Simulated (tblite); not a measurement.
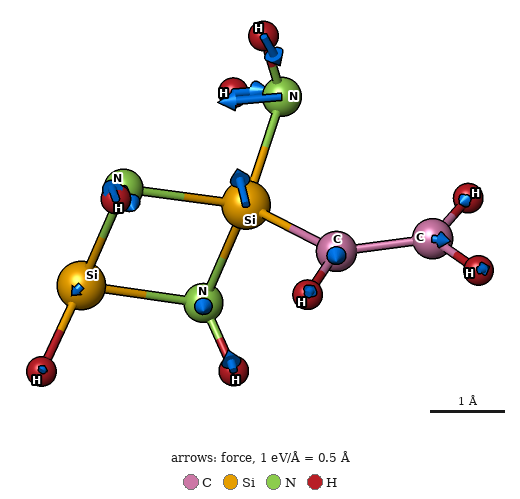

Starting geometry of C₂H₈N₃Si₂ (multiplicity 2) with the computed forces as blue arrows. Style: ball-and-stick. Shown at a tilt.

All numbers below come from tblite 0.8.0, GFN2-xTB geometry optimisation, gas phase. 

Q: Is this structure relaxed? If not, where do the atoms go?

A: It isn't relaxed: the largest force vector, on an N atom, is 1.80 eV/Å. The final displacements follow the starting forces only in part (cosine between the two patterns 0.40). The largest move after the best rigid fit is that of an H atom, 0.93 Å. Largest moves by element: H 0.93 Å, N 0.31 Å, Si 0.31 Å, C 0.14 Å. Some distances before and after: N–Si 1.786 → 1.723 Å, H–N 1.050 → 1.007 Å, C–Si 1.832 → 1.875 Å, N–Si 1.781 → 1.742 Å. Bond angles that change, for instance: Si–N–H 115.0° → 131.7°, Si–N–H 115.6° → 130.7°, Si–N–H 116.8° → 131.6°. Among other motions, torsion angles change about N–Si by about 30°. Over 89 geometry steps the energy falls by 16.7 kcal/mol. Cost: 0.53 s on 1 thread of Arm Neoverse V2 (shared host).
